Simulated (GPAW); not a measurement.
# STM contrast on 1T-VSe2 monolayer, part 2 of 2

What would a tunnelling microscope show on 1T-VSe2 monolayer?

GPAW 26.7.0; GPAW, PAW setups; layer in a repeated cell with vacuum, relaxation of atoms and in-plane cell (the session's first sound run).

So far. Step 2 (Relaxation): The relaxation lowered the energy of the cell by 0.274 eV (energies extrapolated to zero smearing; the optimiser's log prints free energies). The largest force left on a free atom is 0.011 eV/Å.

## (3) Plane waves, PBE (continued)

Level of this step: GPAW, PAW setups; slab in vacuum (GPAW).

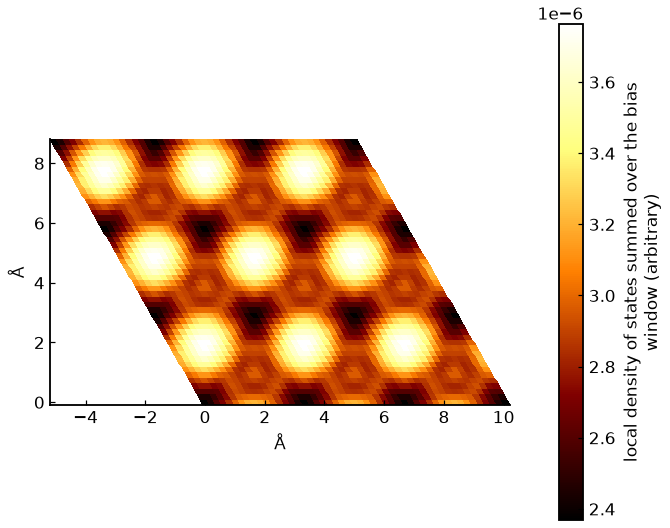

Local density of states summed over the bias window over a1 and a2. Sample bias -1 V, constant height 4.0 Å over the top atom. The cell is repeated, with its origin at the lower left corner.

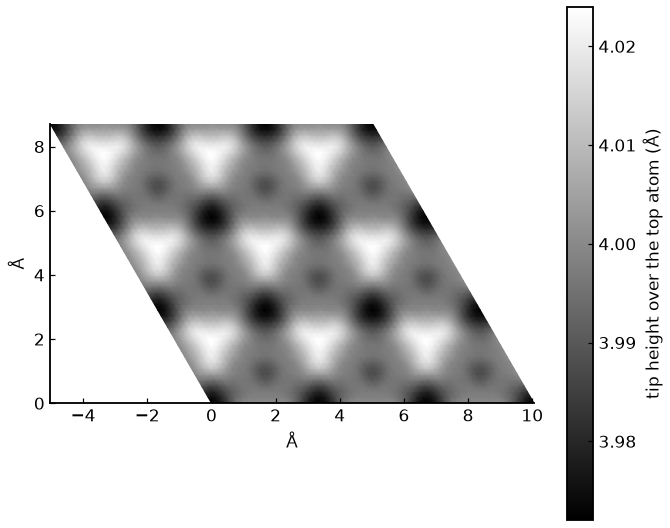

Tip height over the top atom over a1 and a2. Sample bias 1.5 V, constant current at the mean current 4.0 Å over the top atom. The cell is repeated, with its origin at the lower left corner.

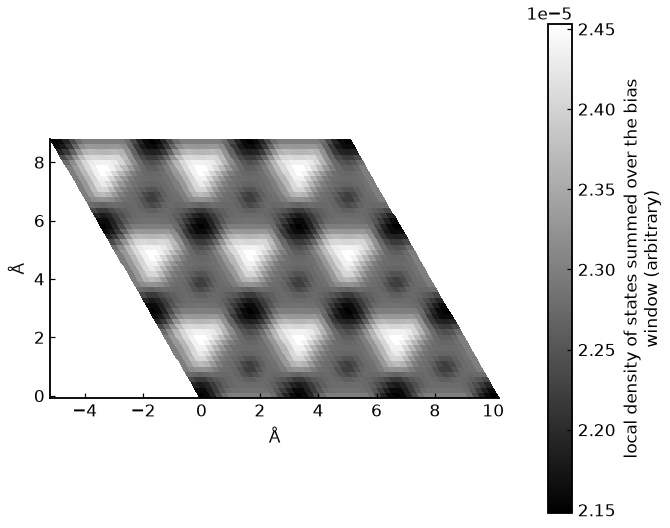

Local density of states summed over the bias window over a1 and a2. Sample bias 1.5 V, constant height 4.0 Å over the top atom. The cell is repeated, with its origin at the lower left corner.

The potential is flat to 8.9e-6 eV/Å where it is read, so the vacuum is wide enough.

## (4) A changed run

One more run, with changed settings.

run.py

```python
import json
import numpy as np
from ase import Atoms
from gpaw import GPAW, PW

slab = Atoms(
    ['Se', 'V', 'Se'],
    positions=[
        [1.67580, 0.96752, 9.00000],
        [-0.00000, 0.00000, 10.57771],
        [-0.00000, 1.93505, 12.15542]],
    cell=[[3.35159, 0.0, 0.0], [-1.6758, 2.90256, 0.0], [0.0, 0.0, 21.1554]],
    pbc=[True, True, False],
    magmoms=[0.0, 1.0, 0.0])

slab.calc = GPAW(mode=PW(140), xc='PBE', kpts={'size': (12, 12, 1), 'gamma': True},
                 occupations={'name': 'fermi-dirac', 'width': 0.05}, nbands='160%',
                 convergence={'density': 1e-05}, maxiter=100,
                 poissonsolver={'dipolelayer': 'xy'},
                 symmetry={'tolerance': 1e-3}, txt='slab.txt')
result = {}
energy = slab.get_potential_energy()
fermi = slab.calc.get_fermi_level()
v = slab.calc.get_electrostatic_potential().mean((0, 1)) - fermi
n = slab.calc.get_pseudo_density().mean((0, 1))
L = slab.cell[2, 2]
z = np.arange(len(v)) * L / len(v)
low, high = slab.positions[:, 2].min(), slab.positions[:, 2].max()
below, above = np.interp([low - 6.8, high + 6.8], z, v)
slopes = [np.interp(x, z, np.gradient(v, z)) for x in (low - 6.8, high + 6.8)]
eps = np.array([[slab.calc.get_eigenvalues(k, s) for k in range(len(slab.calc.get_ibz_k_points()))]
                for s in range(slab.calc.get_number_of_spins())]) - fermi
top, bottom = eps[eps < 0].max(), eps[eps > 0].min()
dipole = slab.get_dipole_moment()[2]
print(f'energy {energy:.4f} eV, Fermi level {fermi:.4f} eV, dipole {dipole:.5f} e A')
print(f'potential 6.8 A off the faces, from the Fermi level: lower {below:.4f} eV, upper {above:.4f} eV')
print(f'slope of the potential there: lower {slopes[0]:.5f}, upper {slopes[1]:.5f} eV/A')
print(f'nearest levels on the mesh: {top:.4f} and {bottom:.4f} eV')
print('magnetic moment', round(slab.get_magnetic_moment(), 3))
result.update(energy=energy, fermi=fermi, dipole=dipole, below=below, above=above, slopes=slopes, edges=[top, bottom],
              z=z.tolist(), v=v.tolist(), n=n.tolist(), positions=slab.positions.tolist(),
              forces=slab.get_forces(apply_constraint=False).tolist(), moments=slab.get_magnetic_moments().tolist())
json.dump(result, open('result.json', 'w'))
```

Run with:

```sh
$ OMP_NUM_THREADS=1 OPENBLAS_NUM_THREADS=1 python run.py
```

Log:

```text
energy -13.5303 eV, Fermi level -1.5420 eV, dipole 0.00035 e A
potential 6.8 A off the faces, from the Fermi level: lower 5.1153 eV, upper 5.1116 eV
slope of the potential there: lower -0.00381, upper 0.00381 eV/A
nearest levels on the mesh: -0.0272 and 0.0023 eV
magnetic moment 0.728
```

The job ended after 8.9 s (1 thread of INTEL XEON PLATINUM 8581C at 2.30GHz (Emerald Rapids), shared host; peak memory 0.15 GiB).

The run finished. A setting was moved off its sound value on purpose, so it serves as a test and not as the result.

The fault put into the input: a cutoff far too low (ecut = 140).

The two runs compared:

| quantity | this run | sound run | difference |
| --- | --- | --- | --- |
| upper work function (eV) | 5.1116 | 4.9998 | 0.112 |
| lower work function (eV) | 5.1153 | 5.0034 | 0.112 |
| sum of the site moments (μB) | 0.68015 | 0.63315 | 0.0470 |

The two runs differ clearly in the sum of the site moments: 0.680 μB against 0.633 μB.

## (5) What came out

| Property | Result |
| --- | --- |
| work function, both faces | 5.00 eV |
| dipole along the normal | 3.5e-4 e Å, near the numerical noise |
| corrugation at -2 V | 0.163 Å |
| corrugation at -1 V | 0.203 Å as printed, 0.15 Å or less without short-wave noise |
| corrugation at 1.5 V | 0.0516 Å |

What this shows: At -1 V GPAW's map carries short-wave noise, which can't be real at this height: without waves under 1.5 Å it spans 0.15 Å against 0.20 Å printed. The reading below uses the filtered value, which may still be too high. The corrugation at constant current is largest at -2 V, where the tip height varies by 0.16 Å over the cell. Negative sample bias images filled states, positive bias empty ones. The images are of Tersoff-Hamann type: an s-wave tip, no tip-sample forces, heights closer than in a microscope. The small printed dipole stands for a step of -6.4 meV from the lower to the upper face, and the probes find -3.6 meV; values this small are near the numerical noise of both. One magnetic start was tried; another order may lie lower. The layer's cell and atoms come from the relaxation; spin-orbit coupling and temperature are left out.

[Logs are printed without paths, hosts, clocks, repeated set-up lines and the standing remarks that a program may print on its own settings, such as how far it seeks lower states.]

[Hosts, paths, dates, database ids (printed as entryN), source tags and the programs' standing remarks are cut or masked in the printed files.]
